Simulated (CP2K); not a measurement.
# Cyclopropenylium: bond lengths and angles

Cyclopropenylium (C₃H₃, charge +1), its geometry optimised with PBE in CP2K. Hydrogen atoms carry no label.

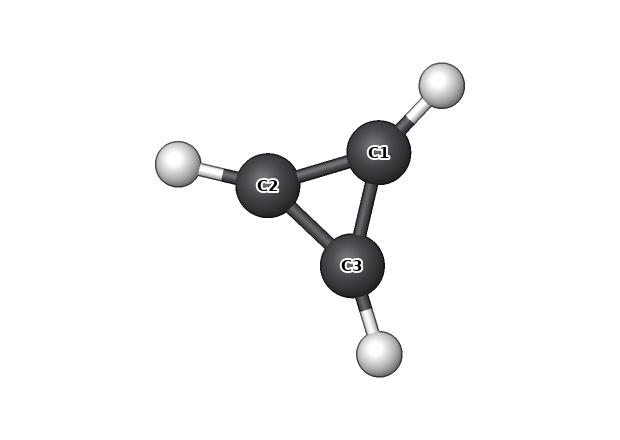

All three bonds without hydrogen measure 1.371 Å.

| bond | length (Å) |
| --- | --- |
| C1–C2 | 1.372 |
| C1–C3 | 1.371 |
| C2–C3 | 1.371 |

| angle | degrees |
| --- | --- |
| C2–C1–C3 | 60.0 |
| C1–C2–C3 | 60.0 |
| C1–C3–C2 | 60.0 |

The run (CP2K, relaxation, PBE, C3H3, 6 atoms, charge +1, basis TZV2P-MOLOPT) took 92 s on 2 threads of Arm Neoverse V1, shared host.
